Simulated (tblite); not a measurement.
**Run report: C3H3F2NSi, geometry relaxation**

System: C3H3F2NSi.
Method: GFN2-xTB geometry optimisation, gas phase (tblite 0.8.0).

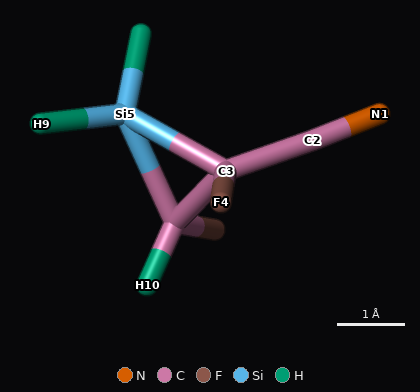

The structure as given in the input (stick view, seen on its broad side; atoms are numbered from 1 in the order of the input). Bond lengths as drawn: C–C 1.47 to 1.53 Å, C–F 1.38 to 1.39 Å, C–H 1.10 Å, C–N 1.15 Å, C–Si 1.84 to 1.87 Å and H–Si 1.45 to 1.47 Å.

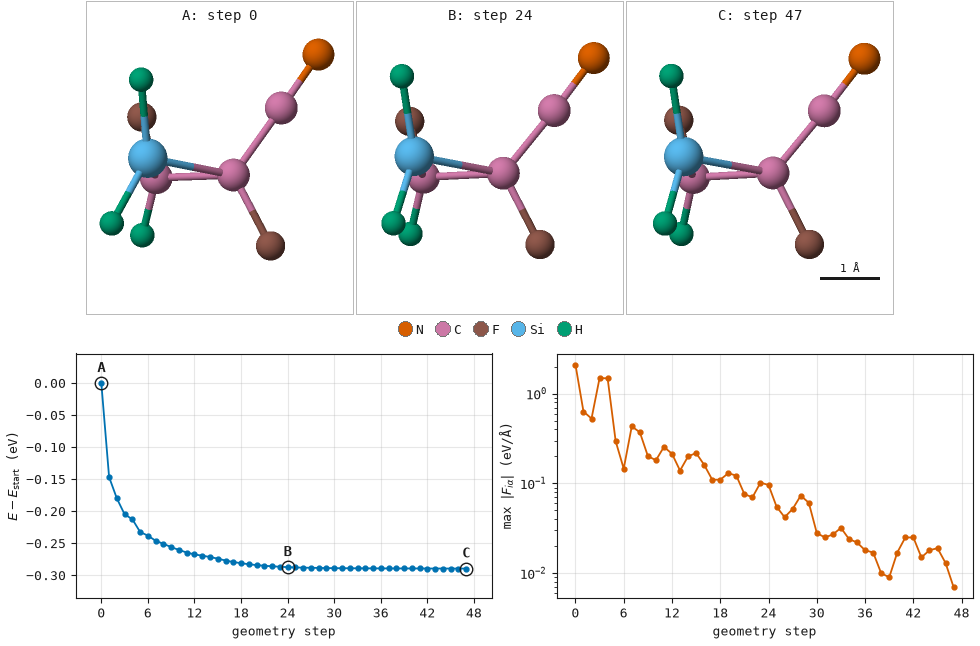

Frames of the relaxation (ball-and-stick view, seen at a tilt) above the curves, on which the letters mark them (steps are counted from 0).

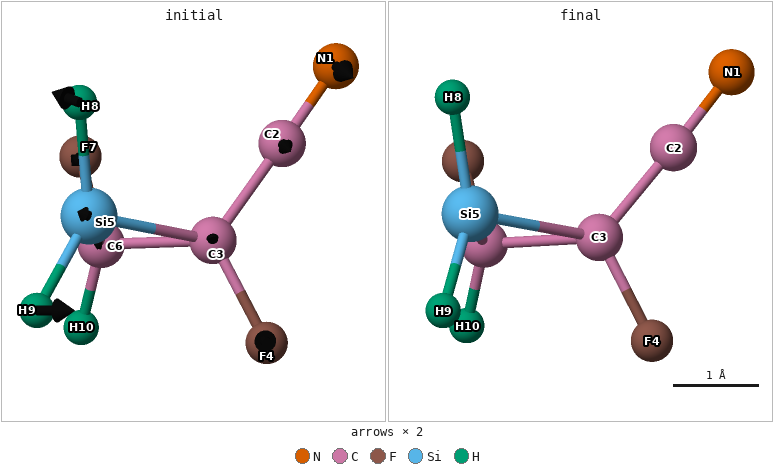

Before (left) and after (right) the relaxation, at one scale (ball-and-stick view, seen at a tilt). The black arrows give the displacements, magnified 2 times. After 47 geometry steps the energy has fallen by 0.289 eV. Largest force component: 2.1 eV/Å at the start, 0.007 eV/Å at the end. H9 moves most after the best rigid fit: 0.26 Å. By element the largest moves are H 0.26 Å, N 0.19 Å, F 0.17 Å, C 0.10 Å, Si 0.09 Å. Among the contacts that change: C3–Si5 1.845 → 1.938 Å, C2–C3 1.469 → 1.415 Å, Si5–C6 1.866 → 1.900 Å, Si5–H9 1.475 → 1.446 Å. Among the angles that change: C2–C3–C6 112.0° → 119.4°, C3–Si5–H9 120.3° → 113.3°, H8–Si5–H9 119.5° → 126.0°. (Atoms are counted from 1 in the order of the input.)

The input that produced these results follows, with the program's output.

Input
```
{"job": {"kind": "relax", "xc": "GFN2-xTB", "basis": "xTB"}, "charge": 0, "multiplicity": 1}
N     -2.159500     0.760900     1.690700
C     -1.246800     0.751800     0.991100
C     -0.049900     0.718600     0.139500
F      0.571200     1.923900    -0.159500
Si     1.089400    -0.726700     0.263500
C     -0.194800    -0.274300    -1.011900
F     -1.356700    -1.009800    -1.039300
H      0.798000    -1.638000     1.354200
H      2.464700    -0.637500    -0.261500
H      0.093400     0.135700    -1.989200
```

The first line tells a small driver script what to run in tblite; the rest is the geometry in Å.

Run as:
```bash
OMP_NUM_THREADS=1 python <driver script> task.json out
```

Log
```
step      E/eV     max force
  0    -597.34903    2.852
  1    -597.49556    0.762
  2    -597.52892    0.559
  3    -597.55378    1.894
  4    -597.56143    1.856
  5    -597.58132    0.354
  6    -597.58700    0.212
  7    -597.59502    0.505
  8    -597.59975    0.431
  9    -597.60495    0.248
 10    -597.60931    0.222
 11    -597.61339    0.331
 12    -597.61629    0.277
 13    -597.61833    0.164
 14    -597.62029    0.217
 15    -597.62294    0.251
 16    -597.62584    0.197
 17    -597.62819    0.143
 18    -597.63001    0.135
 19    -597.63165    0.164
 20    -597.63299    0.139
 21    -597.63404    0.107
 22    -597.63483    0.090
 23    -597.63553    0.122
 24    -597.63620    0.126
 25    -597.63668    0.072
 26    -597.63697    0.045
 27    -597.63719    0.060
 28    -597.63742    0.088
 29    -597.63763    0.074
 30    -597.63777    0.032
 31    -597.63786    0.030
 32    -597.63793    0.034
 33    -597.63799    0.039
 34    -597.63805    0.027
 35    -597.63810    0.022
 36    -597.63815    0.020
 37    -597.63818    0.020
 38    -597.63820    0.011
 39    -597.63822    0.011
 40    -597.63824    0.019
 41    -597.63826    0.027
 42    -597.63830    0.025
 43    -597.63833    0.017
 44    -597.63835    0.020
 45    -597.63837    0.020
 46    -597.63839    0.014
 47    -597.63839    0.008
```

Trajectory as extended XYZ (Å, eV, eV/Å), 10 of the 48 frames kept, from step=0 to step=47
```
10
Properties=species:S:1:pos:R:3:forces:R:3 step=0 energy=-597.34903
N    -2.1595    0.7609    1.6907    0.6840  -0.0850  -0.5710
C    -1.2468    0.7518    0.9911    0.7130   0.6270  -0.1490
C    -0.0499    0.7186    0.1395   -1.9220   1.2940   1.0700
F     0.5712    1.9239   -0.1595   -0.7450  -0.2240  -0.0350
Si    1.0894   -0.7267    0.2635    2.1040  -1.8400   0.5660
C    -0.1948   -0.2743   -1.0119   -0.0430  -0.1780  -0.9070
F    -1.3567   -1.0098   -1.0393    0.1760   0.5280  -0.2630
H     0.7980   -1.6380    1.3542   -0.0730  -0.0050  -0.1400
H     2.4647   -0.6375   -0.2615   -0.4590   0.1650   0.2490
H     0.0934    0.1357   -1.9892   -0.4350  -0.2830   0.1790
10
Properties=species:S:1:pos:R:3:forces:R:3 step=5 energy=-597.58132
N    -2.1373    0.7564    1.6744    0.2200   0.1250  -0.0910
C    -1.2141    0.8093    0.9943   -0.2500  -0.1090   0.2260
C    -0.0809    0.7212    0.1557    0.2950  -0.0440   0.0780
F     0.5050    1.9211   -0.1659   -0.1200   0.1460  -0.1690
Si    1.1370   -0.7905    0.2699   -0.0510  -0.0070   0.0370
C    -0.1716   -0.2841   -1.0045   -0.0680  -0.0830  -0.1190
F    -1.3478   -0.9724   -1.0690   -0.0970   0.0070  -0.0820
H     0.7866   -1.6620    1.3611   -0.0520  -0.1700   0.0110
H     2.4717   -0.6154   -0.2509    0.1060   0.1280   0.0800
H     0.0602    0.1211   -1.9877    0.0180   0.0070   0.0300
10
Properties=species:S:1:pos:R:3:forces:R:3 step=10 energy=-597.60931
N    -2.1187    0.7901    1.6813    0.1810   0.0460  -0.0460
C    -1.1909    0.7950    1.0075   -0.1100  -0.0160   0.1440
C    -0.0512    0.7117    0.1665   -0.1250  -0.0460  -0.1780
F     0.4485    1.9409   -0.2091    0.0040  -0.1000  -0.0090
Si    1.1430   -0.8109    0.2757   -0.0600   0.0530  -0.0240
C    -0.1737   -0.2994   -1.0024   -0.0190   0.0280  -0.0140
F    -1.3699   -0.9566   -1.0975    0.0690   0.0330   0.0550
H     0.7732   -1.7101    1.3526    0.0280   0.0120  -0.1400
H     2.4879   -0.5759   -0.2155   -0.0500   0.0220   0.1030
H     0.0607    0.1200   -1.9817    0.0820  -0.0310   0.1090
10
Properties=species:S:1:pos:R:3:forces:R:3 step=16 energy=-597.62584
N    -2.0845    0.8270    1.7282   -0.0710   0.0230   0.1520
C    -1.1847    0.7975    1.0222    0.1130  -0.0130  -0.1610
C    -0.0734    0.7003    0.1442   -0.0850   0.0900   0.0720
F     0.4203    1.9251   -0.2458    0.0570   0.0130  -0.0030
Si    1.1312   -0.8042    0.2701    0.1080  -0.0470   0.0410
C    -0.1785   -0.3139   -1.0113   -0.0040   0.0850   0.0960
F    -1.3766   -0.9547   -1.1052   -0.0080  -0.1010  -0.1070
H     0.7674   -1.7498    1.2971   -0.0400  -0.0530   0.0170
H     2.4892   -0.5338   -0.1512   -0.0100   0.0310   0.0130
H     0.0986    0.1112   -1.9707   -0.0610  -0.0290  -0.1200
10
Properties=species:S:1:pos:R:3:forces:R:3 step=21 energy=-597.63404
N    -2.0568    0.8487    1.7761    0.0490   0.0080  -0.0410
C    -1.1935    0.8106    1.0231   -0.0010   0.0210   0.0630
C    -0.0924    0.7049    0.1381    0.0430  -0.0370  -0.0230
F     0.4236    1.9191   -0.2600   -0.0020   0.0010   0.0380
Si    1.1297   -0.8024    0.2748   -0.0640   0.0310   0.0040
C    -0.1806   -0.3107   -1.0132    0.0340  -0.0760  -0.0680
F    -1.3658   -0.9770   -1.1325    0.0390  -0.0280   0.0170
H     0.7536   -1.7824    1.2688   -0.0190   0.0190  -0.0120
H     2.4921   -0.5011   -0.1143   -0.0440   0.0220   0.0140
H     0.0991    0.0949   -1.9834   -0.0350   0.0390   0.0070
10
Properties=species:S:1:pos:R:3:forces:R:3 step=26 energy=-597.63697
N    -2.0361    0.8647    1.7953    0.0000   0.0100  -0.0010
C    -1.1861    0.8161    1.0286   -0.0100  -0.0160  -0.0110
C    -0.0974    0.7003    0.1308   -0.0050  -0.0100  -0.0040
F     0.4250    1.9145   -0.2591    0.0040  -0.0180  -0.0090
Si    1.1207   -0.7985    0.2796    0.0130  -0.0330  -0.0260
C    -0.1759   -0.3189   -1.0243   -0.0160   0.0420   0.0040
F    -1.3524   -0.9998   -1.1423    0.0160  -0.0120   0.0300
H     0.7395   -1.7952    1.2522   -0.0290  -0.0010   0.0170
H     2.4807   -0.4774   -0.0907    0.0260   0.0200  -0.0020
H     0.0908    0.0989   -1.9925    0.0000   0.0170   0.0010
10
Properties=species:S:1:pos:R:3:forces:R:3 step=31 energy=-597.63786
N    -2.0326    0.8700    1.7976   -0.0150   0.0020   0.0030
C    -1.1863    0.8141    1.0274    0.0070   0.0000  -0.0080
C    -0.0977    0.6963    0.1302    0.0040  -0.0010   0.0160
F     0.4286    1.9092   -0.2583    0.0070  -0.0040  -0.0020
Si    1.1215   -0.8049    0.2737    0.0190   0.0070   0.0000
C    -0.1750   -0.3157   -1.0275    0.0100  -0.0190   0.0110
F    -1.3445   -1.0095   -1.1356   -0.0100   0.0020  -0.0060
H     0.7279   -1.7939    1.2522   -0.0060   0.0160  -0.0250
H     2.4817   -0.4677   -0.0868   -0.0010  -0.0010   0.0090
H     0.0854    0.1069   -1.9954   -0.0160  -0.0010   0.0010
10
Properties=species:S:1:pos:R:3:forces:R:3 step=37 energy=-597.63818
N    -2.0340    0.8729    1.7961    0.0020  -0.0010  -0.0130
C    -1.1859    0.8139    1.0277   -0.0090   0.0050   0.0170
C    -0.0962    0.6933    0.1327   -0.0010   0.0060  -0.0070
F     0.4320    1.9045   -0.2585    0.0040   0.0080   0.0010
Si    1.1265   -0.8037    0.2714   -0.0100   0.0010  -0.0050
C    -0.1749   -0.3177   -1.0264   -0.0010  -0.0020  -0.0060
F    -1.3440   -1.0130   -1.1334    0.0060  -0.0020   0.0110
H     0.7204   -1.7912    1.2445    0.0030  -0.0120  -0.0020
H     2.4868   -0.4632   -0.0823    0.0080  -0.0010   0.0020
H     0.0782    0.1088   -1.9945   -0.0020  -0.0020   0.0030
10
Properties=species:S:1:pos:R:3:forces:R:3 step=42 energy=-597.63830
N    -2.0370    0.8739    1.7934   -0.0010   0.0020   0.0040
C    -1.1855    0.8160    1.0289    0.0040   0.0000  -0.0250
C    -0.0963    0.6947    0.1326    0.0080  -0.0050   0.0110
F     0.4344    1.9054   -0.2580   -0.0070  -0.0070  -0.0010
Si    1.1272   -0.8027    0.2699    0.0050   0.0010   0.0070
C    -0.1752   -0.3177   -1.0262    0.0000   0.0130   0.0090
F    -1.3426   -1.0163   -1.1282    0.0010   0.0010   0.0040
H     0.7198   -1.7946    1.2388    0.0060  -0.0030  -0.0070
H     2.4897   -0.4628   -0.0789   -0.0110  -0.0020   0.0020
H     0.0745    0.1087   -1.9949   -0.0040   0.0000  -0.0060
10
Properties=species:S:1:pos:R:3:forces:R:3 step=47 energy=-597.63839
N    -2.0387    0.8760    1.7901   -0.0020   0.0030   0.0000
C    -1.1861    0.8177    1.0269   -0.0030  -0.0020   0.0010
C    -0.0946    0.6951    0.1341   -0.0050   0.0010  -0.0050
F     0.4351    1.9055   -0.2580    0.0050   0.0020   0.0020
Si    1.1283   -0.8022    0.2698    0.0020  -0.0010   0.0030
C    -0.1750   -0.3162   -1.0252    0.0040  -0.0070  -0.0020
F    -1.3409   -1.0185   -1.1216   -0.0030   0.0030   0.0010
H     0.7202   -1.7997    1.2320    0.0010  -0.0050   0.0020
H     2.4910   -0.4619   -0.0750    0.0020   0.0040  -0.0030
H     0.0696    0.1089   -1.9958   -0.0020   0.0030   0.0010
```

Summary

| quantity | value |
| --- | --- |
| outcome | converged |
| total energy | −597.6384 eV |
| hardware | 1 CPU thread, shared host |
| peak memory | 0.18 GiB |

Run time: the GFN2-xTB geometry optimisation behind this (10 atoms in its input) took 0.37 s on one thread of Intel Xeon Platinum 8259CL. The machine was shared with other jobs.
